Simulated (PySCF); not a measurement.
C$_{3}$H$_{4}$O (Cyclopropanone)

The calculation's input:

```
{"job": {"kind": "nmr", "xc": "PBE0", "basis": "pcSseg-2"}, "charge": 0, "multiplicity": 1}
O     -1.593358     1.780468     0.152166
C     -0.837300     0.864793     0.064380
C      0.549366     0.404110     0.050941
C     -0.653721    -0.574196    -0.109531
H      1.156732     0.603523    -0.825852
H      1.098685     0.375830     0.986280
H     -0.879835    -1.233936     0.721796
H     -0.823668    -1.006749    -1.090064
```

Launched as:

```sh
OMP_NUM_THREADS=1 python probes_run.py task.json out
```

Geometry: PBE0-D3(BJ)/def2-TZVP.

Level of theory: PBE0/pcSseg-2, SCF density, gas phase, non-relativistic (PySCF).

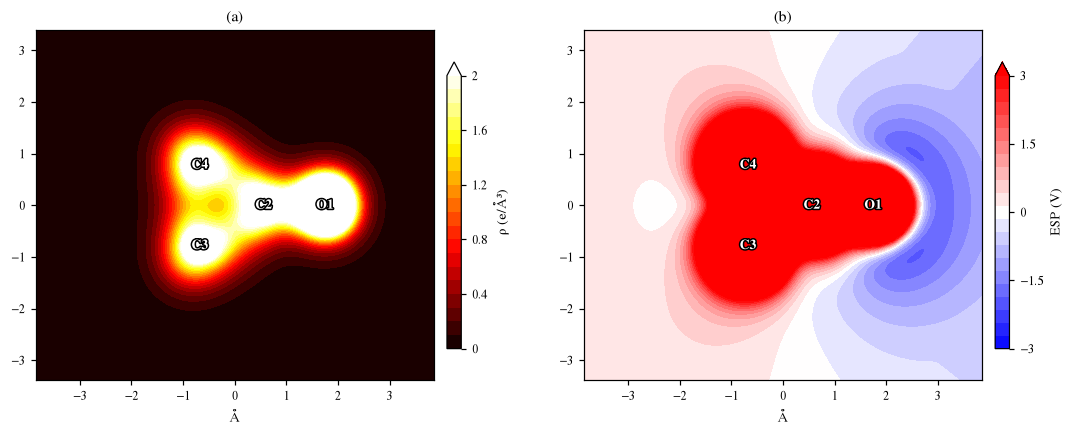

Figure 1. (a) total electron density; (b) electrostatic potential on the plane of atoms C2, C3 and C4.

### Describe what can be read from this map.

- Atoms in the plane: O and C.
- C–O (1.19 Å): ρ is about 3.5 e/Å³ halfway.
- C–C (1.46 Å): ρ is about 1.8 e/Å³ halfway.
- C–C (1.56 Å): the density is about 1.5 e/Å³ at the midpoint.
- In this plane, outside the dense part of the molecule, the potential is most negative (−1.9 V) near O1.

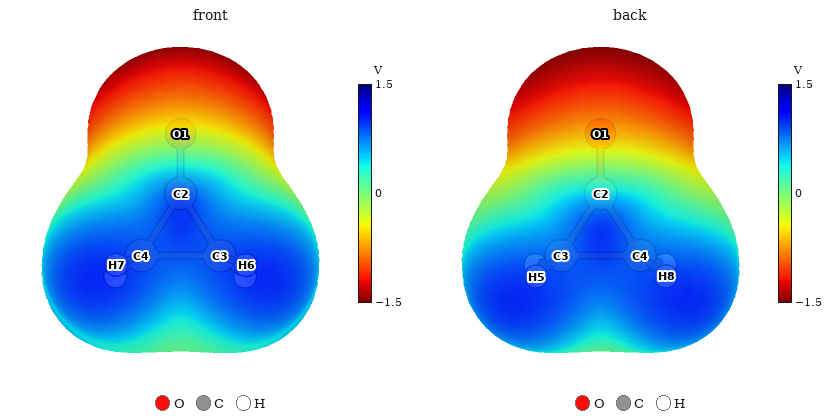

Figure 2. The molecular electrostatic potential painted on the density surface at 0.001 e/bohr³, seen from the front and from behind; red is negative and blue positive.

### Which sites attract a positive test charge, and which a negative one?

A positive charge is drawn to the negative regions and a negative charge to the positive ones. The most negative region (about −1.4 V, or −32 kcal/mol for a unit charge) lies over O1, the most positive (about +1.0 V, or +23 kcal/mol for a unit charge) over the C and H atoms. O1 is a likely acceptor of a hydrogen bond.

### How polar is the molecule by this calculation?

Its dipole moment is 3.00 D.

Run time: the PBE0/pcSseg-2 NMR shielding run behind this (8 atoms in its input) took 24 s on one thread of Arm Neoverse N1, with a peak memory of 0.73 GiB. The host was shared with other jobs.
